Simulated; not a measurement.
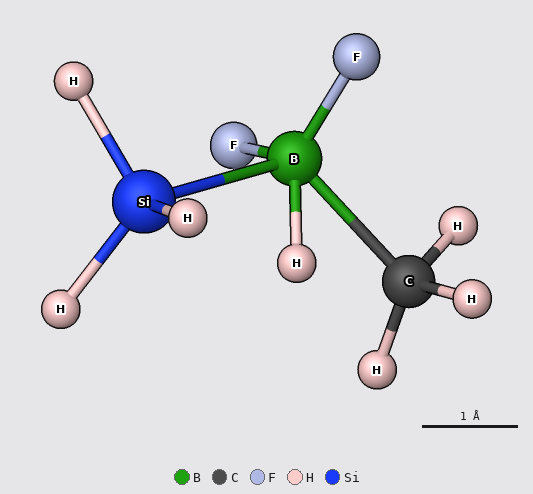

Figure 1. The structure as given in the input (ball-and-stick view, seen at a tilt). Bond lengths as drawn: B–C 1.78 Å, B–F 1.35 Å, B–H 1.25 Å, B–Si 2.20 Å, C–H 1.08 to 1.09 Å and H–Si 1.47 to 1.48 Å.

Run report: CH$_{7}$BF$_{2}$Si, molecular dynamics (part 1 of 4)

CH$_{7}$BF$_{2}$Si, computed with RKS BHLYP-D4/6-31G*.

It belongs to a series of runs on one base structure; here: dynamics from the highest image of the converged band.

**Input file**
```yaml
crystal:
  periodic: [false, false, false]
  atoms:
    - { symbol: B, position_ang: [-0.480871, -0.298832, -0.539345] }
    - { symbol: C, position_ang: [0.81403, 0.68595, -1.255711] }
    - { symbol: F, position_ang: [-0.303449, -1.568913, -0.976448] }
    - { symbol: F, position_ang: [-1.651636, 0.32102, -0.822834] }
    - { symbol: H, position_ang: [0.428913, 0.300316, 0.067303] }
    - { symbol: Si, position_ang: [-0.414119, -0.432356, 1.653033] }
    - { symbol: H, position_ang: [0.439917, 0.474376, -2.254687] }
    - { symbol: H, position_ang: [1.830043, 0.315296, -1.176905] }
    - { symbol: H, position_ang: [0.770748, 1.755177, -1.081604] }
    - { symbol: H, position_ang: [0.779214, -1.110364, 2.199318] }
    - { symbol: H, position_ang: [-1.600761, -1.289572, 1.824667] }
    - { symbol: H, position_ang: [-0.611927, 0.847803, 2.363215] }
basis:
  gaussian: { orbitals: "6-31G*" }
hamiltonian:
  xc: { name: BHLYP }
  dispersion: d4
md:
  timestep: 0.5
  n_steps: 200
  ensemble: nve
  temperature: 100.0
  initial_velocities: maxwell_boltzmann
  seed: 4152
```

Launched with:
```bash
dft run input.yaml --threads 2 --pin off --max-ram 3072MiB --backend cpu --events-out ev --progress --plain --runs-dir out
```

**Output**
```
Engine: dft, aarch64-unknown-linux-gnu
Functional definition: BHLYP
  parameter a = 0.5
  exchange = (1 - a)*b88_x + a*exact_x
  correlation = lyp_c
1010 factors; integrals over basis functions are off by at most 6.5e-4 eV
mean field evaluation 1: about -15132.5434 eV, gradient 4.0e1 eV
mean field evaluation 2: about -15133.1506 eV, gradient 3.8e1 eV
mean field evaluation 4: about -15135.5142 eV, gradient 9.8e-1 eV
mean field evaluation 8: about -15135.5630 eV, gradient 2.1e-2 eV
mean field -15135.56296169 eV, -556.2216795889 hartree, gradient 6.9e-5 eV, S^2 0.000000; 0 other end points of the search recorded, 0 dependent functions left out
the calculation of the forces begins
reference -15135.56311431 eV, -556.2216851977 hartree; 25, 25 occupied and 68, 68 virtual orbitals, 1010 factors
md step     0: t =     0.00 fs  T =   100.0 K  F+E_penalty+E_count = -15135.81414680 eV  E_kin = 0.129260 eV  conserved = -15135.68488680 eV  (24 SCF iters)
these checks for a lower state are left out or cut short: starts, cluster_reference, orbital_swaps, neighbouring_geometries, increment
1010 factors; integrals over basis functions are off by at most 6.5e-4 eV
mean field evaluation 16: about -15135.5122 eV, gradient 6.0e-1 eV
mean field -15135.55982797 eV, -556.2215644270 hartree, gradient 1.1e-5 eV, S^2 0.000000; 0 other end points of the search recorded, 0 dependent functions left out
the calculation of the forces begins
reference -15135.55998068 eV, -556.2215700391 hartree; 25, 25 occupied and 68, 68 virtual orbitals, 1010 factors
md step     1: t =     0.50 fs  T =    97.5 K  F+E_penalty+E_count = -15135.81092248 eV  E_kin = 0.126078 eV  conserved = -15135.68484403 eV  (24 SCF iters)
[... from here on the SCF iterations and repeated set-up lines of each step are left out, up to the last step ...]
md step     2: t =     1.00 fs  T =    90.8 K  F+E_penalty+E_count = -15135.80210101 eV  E_kin = 0.117417 eV  conserved = -15135.68468405 eV  (24 SCF iters)
md step     3: t =     1.50 fs  T =    81.8 K  F+E_penalty+E_count = -15135.79025137 eV  E_kin = 0.105795 eV  conserved = -15135.68445683 eV  (24 SCF iters)
md step     4: t =     2.00 fs  T =    73.3 K  F+E_penalty+E_count = -15135.77894913 eV  E_kin = 0.094700 eV  conserved = -15135.68424934 eV  (23 SCF iters)
md step     5: t =     2.50 fs  T =    67.5 K  F+E_penalty+E_count = -15135.77143198 eV  E_kin = 0.087286 eV  conserved = -15135.68414627 eV  (23 SCF iters)
md step     6: t =     3.00 fs  T =    65.9 K  F+E_penalty+E_count = -15135.76931025 eV  E_kin = 0.085127 eV  conserved = -15135.68418348 eV  (24 SCF iters)
md step     7: t =     3.50 fs  T =    67.8 K  F+E_penalty+E_count = -15135.77202262 eV  E_kin = 0.087695 eV  conserved = -15135.68432782 eV  (24 SCF iters)
md step     8: t =     4.00 fs  T =    71.8 K  F+E_penalty+E_count = -15135.77733201 eV  E_kin = 0.092832 eV  conserved = -15135.68449976 eV  (24 SCF iters)
md step     9: t =     4.50 fs  T =    75.8 K  F+E_penalty+E_count = -15135.78253487 eV  E_kin = 0.097916 eV  conserved = -15135.68461890 eV  (24 SCF iters)
md step    10: t =     5.00 fs  T =    78.2 K  F+E_penalty+E_count = -15135.78570540 eV  E_kin = 0.101065 eV  conserved = -15135.68464034 eV  (24 SCF iters)
md step    11: t =     5.50 fs  T =    78.8 K  F+E_penalty+E_count = -15135.78642221 eV  E_kin = 0.101859 eV  conserved = -15135.68456273 eV  (24 SCF iters)
md step    12: t =     6.00 fs  T =    78.5 K  F+E_penalty+E_count = -15135.78582342 eV  E_kin = 0.101407 eV  conserved = -15135.68441645 eV  (24 SCF iters)
md step    13: t =     6.50 fs  T =    78.8 K  F+E_penalty+E_count = -15135.78615719 eV  E_kin = 0.101912 eV  conserved = -15135.68424483 eV  (24 SCF iters)
md step    14: t =     7.00 fs  T =    82.0 K  F+E_penalty+E_count = -15135.79011088 eV  E_kin = 0.106023 eV  conserved = -15135.68408802 eV  (24 SCF iters)
md step    15: t =     7.50 fs  T =    89.9 K  F+E_penalty+E_count = -15135.80016645 eV  E_kin = 0.116192 eV  conserved = -15135.68397440 eV  (24 SCF iters)
md step    16: t =     8.00 fs  T =   103.8 K  F+E_penalty+E_count = -15135.81813968 eV  E_kin = 0.134223 eV  conserved = -15135.68391619 eV  (23 SCF iters)
md step    17: t =     8.50 fs  T =   124.6 K  F+E_penalty+E_count = -15135.84498537 eV  E_kin = 0.161077 eV  conserved = -15135.68390792 eV  (24 SCF iters)
md step    18: t =     9.00 fs  T =   152.4 K  F+E_penalty+E_count = -15135.88088951 eV  E_kin = 0.196960 eV  conserved = -15135.68392928 eV  (29 SCF iters)
md step    19: t =     9.50 fs  T =   187.0 K  F+E_penalty+E_count = -15135.92560941 eV  E_kin = 0.241660 eV  conserved = -15135.68394988 eV  (25 SCF iters, 3 dispersion substeps)
md step    20: t =    10.00 fs  T =   228.2 K  F+E_penalty+E_count = -15135.97896848 eV  E_kin = 0.295027 eV  conserved = -15135.68394109 eV  (29 SCF iters, 3 dispersion substeps)
md step    21: t =    10.50 fs  T =   276.5 K  F+E_penalty+E_count = -15136.04134678 eV  E_kin = 0.357456 eV  conserved = -15135.68389043 eV  (30 SCF iters, 3 dispersion substeps)
md step    22: t =    11.00 fs  T =   332.7 K  F+E_penalty+E_count = -15136.11392184 eV  E_kin = 0.430100 eV  conserved = -15135.68382149 eV  (29 SCF iters, 3 dispersion substeps)
md step    23: t =    11.50 fs  T =   398.1 K  F+E_penalty+E_count = -15136.19835222 eV  E_kin = 0.514539 eV  conserved = -15135.68381310 eV  (30 SCF iters, 3 dispersion substeps)
md step    24: t =    12.00 fs  T =   473.2 K  F+E_penalty+E_count = -15136.29563758 eV  E_kin = 0.611638 eV  conserved = -15135.68399918 eV  (29 SCF iters, 3 dispersion substeps)
md step    25: t =    12.50 fs  T =   556.8 K  F+E_penalty+E_count = -15136.40418770 eV  E_kin = 0.719657 eV  conserved = -15135.68453044 eV  (29 SCF iters, 3 dispersion substeps)
md step    26: t =    13.00 fs  T =   643.8 K  F+E_penalty+E_count = -15136.51770620 eV  E_kin = 0.832214 eV  conserved = -15135.68549234 eV  (29 SCF iters, 3 dispersion substeps)
md step    27: t =    13.50 fs  T =   725.2 K  F+E_penalty+E_count = -15136.62412959 eV  E_kin = 0.937333 eV  conserved = -15135.68679644 eV  (29 SCF iters, 3 dispersion substeps)
md step    28: t =    14.00 fs  T =   788.4 K  F+E_penalty+E_count = -15136.70717972 eV  E_kin = 1.019074 eV  conserved = -15135.68810597 eV  (29 SCF iters, 3 dispersion substeps)
md step    29: t =    14.50 fs  T =   822.2 K  F+E_penalty+E_count = -15136.75162241 eV  E_kin = 1.062777 eV  conserved = -15135.68884527 eV  (29 SCF iters, 3 dispersion substeps)
md step    30: t =    15.00 fs  T =   822.6 K  F+E_penalty+E_count = -15136.75170332 eV  E_kin = 1.063303 eV  conserved = -15135.68840053 eV  (29 SCF iters, 3 dispersion substeps)
md step    31: t =    15.50 fs  T =   798.9 K  F+E_penalty+E_count = -15136.71919720 eV  E_kin = 1.032685 eV  conserved = -15135.68651210 eV  (29 SCF iters, 3 dispersion substeps)
md step    32: t =    16.00 fs  T =   775.6 K  F+E_penalty+E_count = -15136.68633771 eV  E_kin = 1.002534 eV  conserved = -15135.68380351 eV  (29 SCF iters, 3 dispersion substeps)
md step    33: t =    16.50 fs  T =   784.8 K  F+E_penalty+E_count = -15136.69629511 eV  E_kin = 1.014467 eV  conserved = -15135.68182827 eV  (28 SCF iters, 3 dispersion substeps)
md step    34: t =    17.00 fs  T =   849.2 K  F+E_penalty+E_count = -15136.77965743 eV  E_kin = 1.097658 eV  conserved = -15135.68199893 eV  (29 SCF iters, 3 dispersion substeps)
md step    35: t =    17.50 fs  T =   966.8 K  F+E_penalty+E_count = -15136.93395442 eV  E_kin = 1.249625 eV  conserved = -15135.68432897 eV  (29 SCF iters, 3 dispersion substeps)
md step    36: t =    18.00 fs  T =  1111.1 K  F+E_penalty+E_count = -15137.12360997 eV  E_kin = 1.436177 eV  conserved = -15135.68743312 eV  (29 SCF iters, 3 dispersion substeps)
md step    37: t =    18.50 fs  T =  1245.7 K  F+E_penalty+E_count = -15137.29998350 eV  E_kin = 1.610205 eV  conserved = -15135.68977806 eV  (25 SCF iters, 3 dispersion substeps)
md step    38: t =    19.00 fs  T =  1341.2 K  F+E_penalty+E_count = -15137.42435099 eV  E_kin = 1.733671 eV  conserved = -15135.69067989 eV  (29 SCF iters, 3 dispersion substeps)
md step    39: t =    19.50 fs  T =  1384.0 K  F+E_penalty+E_count = -15137.47929108 eV  E_kin = 1.788995 eV  conserved = -15135.69029590 eV  (29 SCF iters, 3 dispersion substeps)
md step    40: t =    20.00 fs  T =  1375.8 K  F+E_penalty+E_count = -15137.46754324 eV  E_kin = 1.778415 eV  conserved = -15135.68912837 eV  (29 SCF iters, 3 dispersion substeps)
md step    41: t =    20.50 fs  T =  1328.6 K  F+E_penalty+E_count = -15137.40497768 eV  E_kin = 1.717324 eV  conserved = -15135.68765403 eV  (29 SCF iters, 3 dispersion substeps)
md step    42: t =    21.00 fs  T =  1258.8 K  F+E_penalty+E_count = -15137.31331270 eV  E_kin = 1.627111 eV  conserved = -15135.68620144 eV  (29 SCF iters, 3 dispersion substeps)
md step    43: t =    21.50 fs  T =  1183.5 K  F+E_penalty+E_count = -15137.21477371 eV  E_kin = 1.529811 eV  conserved = -15135.68496277 eV  (29 SCF iters, 3 dispersion substeps)
md step    44: t =    22.00 fs  T =  1117.7 K  F+E_penalty+E_count = -15137.12877593 eV  E_kin = 1.444746 eV  conserved = -15135.68403021 eV  (29 SCF iters, 3 dispersion substeps)
md step    45: t =    22.50 fs  T =  1072.8 K  F+E_penalty+E_count = -15137.07015892 eV  E_kin = 1.386728 eV  conserved = -15135.68343132 eV  (29 SCF iters, 3 dispersion substeps)
md step    46: t =    23.00 fs  T =  1056.2 K  F+E_penalty+E_count = -15137.04845597 eV  E_kin = 1.365291 eV  conserved = -15135.68316528 eV  (29 SCF iters, 3 dispersion substeps)
md step    47: t =    23.50 fs  T =  1071.1 K  F+E_penalty+E_count = -15137.06769469 eV  E_kin = 1.384467 eV  conserved = -15135.68322800 eV  (29 SCF iters, 3 dispersion substeps)
md step    48: t =    24.00 fs  T =  1116.2 K  F+E_penalty+E_count = -15137.12640321 eV  E_kin = 1.442793 eV  conserved = -15135.68361058 eV  (29 SCF iters, 3 dispersion substeps)
md step    49: t =    24.50 fs  T =  1186.4 K  F+E_penalty+E_count = -15137.21783934 eV  E_kin = 1.533554 eV  conserved = -15135.68428496 eV  (29 SCF iters, 3 dispersion substeps)
md step    50: t =    25.00 fs  T =  1273.0 K  F+E_penalty+E_count = -15137.33068881 eV  E_kin = 1.645497 eV  conserved = -15135.68519145 eV  (29 SCF iters, 3 dispersion substeps)
md step    51: t =    25.50 fs  T =  1364.9 K  F+E_penalty+E_count = -15137.45045298 eV  E_kin = 1.764211 eV  conserved = -15135.68624194 eV  (30 SCF iters, 3 dispersion substeps)
md step    52: t =    26.00 fs  T =  1449.4 K  F+E_penalty+E_count = -15137.56084137 eV  E_kin = 1.873516 eV  conserved = -15135.68732555 eV  (29 SCF iters, 3 dispersion substeps)
md step    53: t =    26.50 fs  T =  1513.5 K  F+E_penalty+E_count = -15137.64462125 eV  E_kin = 1.956405 eV  conserved = -15135.68821618 eV  (29 SCF iters, 3 dispersion substeps)
md step    54: t =    27.00 fs  T =  1547.0 K  F+E_penalty+E_count = -15137.68817909 eV  E_kin = 1.999596 eV  conserved = -15135.68858329 eV  (29 SCF iters, 3 dispersion substeps)
md step    55: t =    27.50 fs  T =  1546.9 K  F+E_penalty+E_count = -15137.68758630 eV  E_kin = 1.999464 eV  conserved = -15135.68812257 eV  (25 SCF iters, 3 dispersion substeps)
md step    56: t =    28.00 fs  T =  1520.4 K  F+E_penalty+E_count = -15137.65204079 eV  E_kin = 1.965301 eV  conserved = -15135.68673956 eV  (29 SCF iters, 3 dispersion substeps)
md step    57: t =    28.50 fs  T =  1484.8 K  F+E_penalty+E_count = -15137.60413414 eV  E_kin = 1.919305 eV  conserved = -15135.68482891 eV  (29 SCF iters, 3 dispersion substeps)
md step    58: t =    29.00 fs  T =  1462.2 K  F+E_penalty+E_count = -15137.57338691 eV  E_kin = 1.890089 eV  conserved = -15135.68329840 eV  (29 SCF iters, 3 dispersion substeps)
md step    59: t =    29.50 fs  T =  1469.7 K  F+E_penalty+E_count = -15137.58282163 eV  E_kin = 1.899776 eV  conserved = -15135.68304608 eV  (30 SCF iters, 3 dispersion substeps)
md step    60: t =    30.00 fs  T =  1510.0 K  F+E_penalty+E_count = -15137.63606939 eV  E_kin = 1.951828 eV  conserved = -15135.68424131 eV  (30 SCF iters, 3 dispersion substeps)
md step    61: t =    30.50 fs  T =  1569.5 K  F+E_penalty+E_count = -15137.71496980 eV  E_kin = 2.028798 eV  conserved = -15135.68617182 eV  (31 SCF iters, 3 dispersion substeps)
md step    62: t =    31.00 fs  T =  1626.1 K  F+E_penalty+E_count = -15137.78978214 eV  E_kin = 2.101949 eV  conserved = -15135.68783343 eV  (31 SCF iters, 3 dispersion substeps)
md step    63: t =    31.50 fs  T =  1659.7 K  F+E_penalty+E_count = -15137.83389767 eV  E_kin = 2.145289 eV  conserved = -15135.68860851 eV  (30 SCF iters, 3 dispersion substeps)
md step    64: t =    32.00 fs  T =  1659.4 K  F+E_penalty+E_count = -15137.83344800 eV  E_kin = 2.145001 eV  conserved = -15135.68844702 eV  (30 SCF iters, 3 dispersion substeps)
md step    65: t =    32.50 fs  T =  1625.5 K  F+E_penalty+E_count = -15137.78872058 eV  E_kin = 2.101066 eV  conserved = -15135.68765424 eV  (30 SCF iters, 3 dispersion substeps)
md step    66: t =    33.00 fs  T =  1565.4 K  F+E_penalty+E_count = -15137.71003926 eV  E_kin = 2.023417 eV  conserved = -15135.68662242 eV  (30 SCF iters, 3 dispersion substeps)
md step    67: t =    33.50 fs  T =  1490.3 K  F+E_penalty+E_count = -15137.61198495 eV  E_kin = 1.926317 eV  conserved = -15135.68566834 eV  (31 SCF iters, 3 dispersion substeps)
md step    68: t =    34.00 fs  T =  1410.8 K  F+E_penalty+E_count = -15137.50851667 eV  E_kin = 1.823546 eV  conserved = -15135.68497076 eV  (31 SCF iters, 3 dispersion substeps)
md step    69: t =    34.50 fs  T =  1334.9 K  F+E_penalty+E_count = -15137.41009644 eV  E_kin = 1.725533 eV  conserved = -15135.68456362 eV  (30 SCF iters, 3 dispersion substeps)
md step    70: t =    35.00 fs  T =  1267.7 K  F+E_penalty+E_count = -15137.32297711 eV  E_kin = 1.638602 eV  conserved = -15135.68437550 eV  (31 SCF iters, 3 dispersion substeps)
md step    71: t =    35.50 fs  T =  1211.4 K  F+E_penalty+E_count = -15137.25011376 eV  E_kin = 1.565820 eV  conserved = -15135.68429411 eV  (30 SCF iters, 3 dispersion substeps)
md step    72: t =    36.00 fs  T =  1167.1 K  F+E_penalty+E_count = -15137.19276798 eV  E_kin = 1.508539 eV  conserved = -15135.68422889 eV  (25 SCF iters, 3 dispersion substeps)
md step    73: t =    36.50 fs  T =  1135.5 K  F+E_penalty+E_count = -15137.15188682 eV  E_kin = 1.467743 eV  conserved = -15135.68414427 eV  (31 SCF iters, 3 dispersion substeps)
md step    74: t =    37.00 fs  T =  1117.6 K  F+E_penalty+E_count = -15137.12870140 eV  E_kin = 1.444641 eV  conserved = -15135.68406068 eV  (31 SCF iters, 3 dispersion substeps)
md step    75: t =    37.50 fs  T =  1114.4 K  F+E_penalty+E_count = -15137.12445699 eV  E_kin = 1.440423 eV  conserved = -15135.68403353 eV  (30 SCF iters, 3 dispersion substeps)
md step    76: t =    38.00 fs  T =  1126.0 K  F+E_penalty+E_count = -15137.13954803 eV  E_kin = 1.455420 eV  conserved = -15135.68412812 eV  (30 SCF iters, 3 dispersion substeps)
md step    77: t =    38.50 fs  T =  1151.2 K  F+E_penalty+E_count = -15137.17247139 eV  E_kin = 1.488073 eV  conserved = -15135.68439854 eV  (30 SCF iters, 3 dispersion substeps)
md step    78: t =    39.00 fs  T =  1186.8 K  F+E_penalty+E_count = -15137.21898002 eV  E_kin = 1.534105 eV  conserved = -15135.68487479 eV  (30 SCF iters, 3 dispersion substeps)
md step    79: t =    39.50 fs  T =  1227.1 K  F+E_penalty+E_count = -15137.27169006 eV  E_kin = 1.586137 eV  conserved = -15135.68555310 eV  (30 SCF iters, 3 dispersion substeps)
md step    80: t =    40.00 fs  T =  1264.0 K  F+E_penalty+E_count = -15137.32029182 eV  E_kin = 1.633911 eV  conserved = -15135.68638081 eV  (30 SCF iters, 3 dispersion substeps)
md step    81: t =    40.50 fs  T =  1288.4 K  F+E_penalty+E_count = -15137.35255809 eV  E_kin = 1.665326 eV  conserved = -15135.68723176 eV  (30 SCF iters, 3 dispersion substeps)
md step    82: t =    41.00 fs  T =  1290.9 K  F+E_penalty+E_count = -15137.35647251 eV  E_kin = 1.668588 eV  conserved = -15135.68788453 eV  (30 SCF iters, 3 dispersion substeps)
md step    83: t =    41.50 fs  T =  1265.5 K  F+E_penalty+E_count = -15137.32375282 eV  E_kin = 1.635725 eV  conserved = -15135.68802750 eV  (31 SCF iters, 3 dispersion substeps)
md step    84: t =    42.00 fs  T =  1212.4 K  F+E_penalty+E_count = -15137.25451336 eV  E_kin = 1.567153 eV  conserved = -15135.68735990 eV  (30 SCF iters, 3 dispersion substeps)
md step    85: t =    42.50 fs  T =  1141.6 K  F+E_penalty+E_count = -15137.16142065 eV  E_kin = 1.475605 eV  conserved = -15135.68581578 eV  (30 SCF iters, 3 dispersion substeps)
md step    86: t =    43.00 fs  T =  1072.4 K  F+E_penalty+E_count = -15137.07003340 eV  E_kin = 1.386228 eV  conserved = -15135.68380558 eV  (31 SCF iters, 3 dispersion substeps)
md step    87: t =    43.50 fs  T =  1028.8 K  F+E_penalty+E_count = -15137.01206296 eV  E_kin = 1.329863 eV  conserved = -15135.68220043 eV  (31 SCF iters, 3 dispersion substeps)
md step    88: t =    44.00 fs  T =  1029.3 K  F+E_penalty+E_count = -15137.01226004 eV  E_kin = 1.330415 eV  conserved = -15135.68184550 eV  (24 SCF iters, 3 dispersion substeps)
md step    89: t =    44.50 fs  T =  1077.8 K  F+E_penalty+E_count = -15137.07605508 eV  E_kin = 1.393130 eV  conserved = -15135.68292484 eV  (26 SCF iters, 3 dispersion substeps)
md step    90: t =    45.00 fs  T =  1162.0 K  F+E_penalty+E_count = -15137.18687654 eV  E_kin = 1.502060 eV  conserved = -15135.68481622 eV  (30 SCF iters, 3 dispersion substeps)
md step    91: t =    45.50 fs  T =  1259.9 K  F+E_penalty+E_count = -15137.31516027 eV  E_kin = 1.628565 eV  conserved = -15135.68659552 eV  (31 SCF iters, 3 dispersion substeps)
md step    92: t =    46.00 fs  T =  1349.5 K  F+E_penalty+E_count = -15137.43205912 eV  E_kin = 1.744418 eV  conserved = -15135.68764118 eV  (30 SCF iters, 3 dispersion substeps)
md step    93: t =    46.50 fs  T =  1416.8 K  F+E_penalty+E_count = -15137.51918820 eV  E_kin = 1.831354 eV  conserved = -15135.68783377 eV  (30 SCF iters, 3 dispersion substeps)
md step    94: t =    47.00 fs  T =  1457.3 K  F+E_penalty+E_count = -15137.57110244 eV  E_kin = 1.883708 eV  conserved = -15135.68739417 eV  (30 SCF iters, 3 dispersion substeps)
md step    95: t =    47.50 fs  T =  1474.4 K  F+E_penalty+E_count = -15137.59247426 eV  E_kin = 1.905830 eV  conserved = -15135.68664382 eV  (30 SCF iters, 3 dispersion substeps)
md step    96: t =    48.00 fs  T =  1475.8 K  F+E_penalty+E_count = -15137.59341998 eV  E_kin = 1.907570 eV  conserved = -15135.68585032 eV  (30 SCF iters, 3 dispersion substeps)
md step    97: t =    48.50 fs  T =  1470.0 K  F+E_penalty+E_count = -15137.58535246 eV  E_kin = 1.900171 eV  conserved = -15135.68518157 eV  (31 SCF iters, 3 dispersion substeps)
md step    98: t =    49.00 fs  T =  1464.9 K  F+E_penalty+E_count = -15137.57823347 eV  E_kin = 1.893520 eV  conserved = -15135.68471302 eV  (30 SCF iters, 3 dispersion substeps)
md step    99: t =    49.50 fs  T =  1465.9 K  F+E_penalty+E_count = -15137.57922312 eV  E_kin = 1.894767 eV  conserved = -15135.68445616 eV  (30 SCF iters, 3 dispersion substeps)
md step   100: t =    50.00 fs  T =  1476.1 K  F+E_penalty+E_count = -15137.59236289 eV  E_kin = 1.907993 eV  conserved = -15135.68436941 eV  (29 SCF iters, 3 dispersion substeps)
```

The BHLYP-D4/6-31G* dynamics run behind this (12 atoms in its input) took 8.2 min (wall time) on 2 threads of Arm Neoverse V1, with a peak memory of 0.2 GiB. The host was shared with other jobs. The program was a development build.
